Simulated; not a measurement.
```sh
dft run in.yaml --threads 2 --pin off --events-out ev --progress --plain --max-ram 4352MiB
```

```yaml
crystal:
  periodic: [false, false, false]
  atoms:
    - {symbol: F, position_ang: [0.629887, -2.455907, 0.915554]}
    - {symbol: C, position_ang: [0.912197, -1.166184, 0.719353]}
    - {symbol: C, position_ang: [-0.810890, 1.160603, -0.755173]}
    - {symbol: Si, position_ang: [-0.318777, 0.062635, 0.445626]}
    - {symbol: H, position_ang: [1.839822, -0.888831, 1.223047]}
    - {symbol: H, position_ang: [-1.549829, 1.922417, -0.545111]}
    - {symbol: H, position_ang: [-0.477108, 1.058582, -1.781041]}
basis:
  gaussian: {orbitals: def2-TZVPP}
hamiltonian: {xc: pbe0, dispersion: d4}
output: {orbitals: {seedname: orbitals}}
```

Describe the molecule in this file.

Formula C₂H₃FSi. The point group is C1. Coordination, clear cases only: 1 C trigonal planar; 1 Si bent.

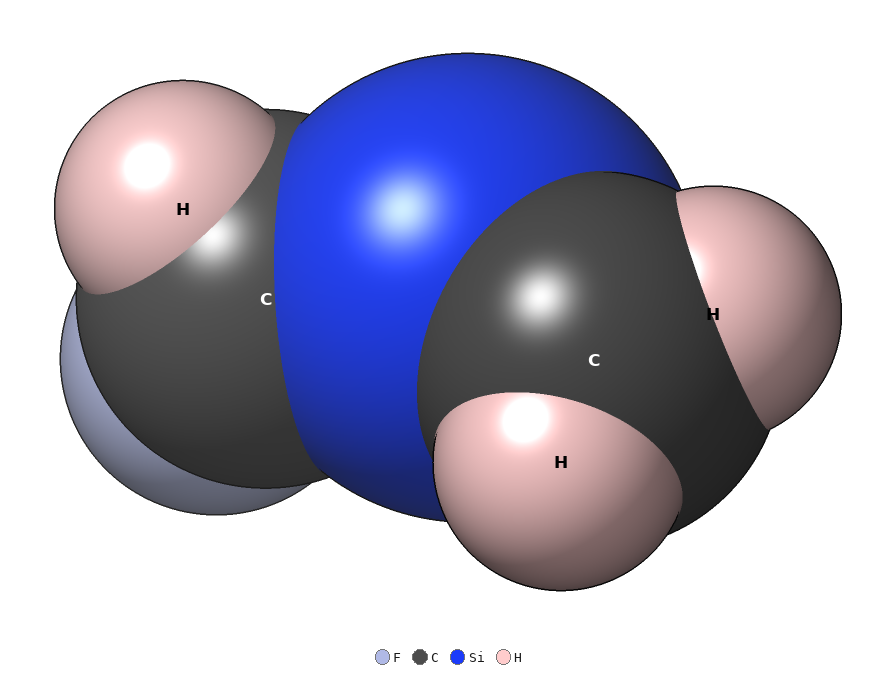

The PBE0-D4/def2-TZVPP run behind this (7 atoms in its input) took 2 s (wall time) on 2 threads of AMD EPYC 7R13. The host was shared with other jobs. The program was a development build.
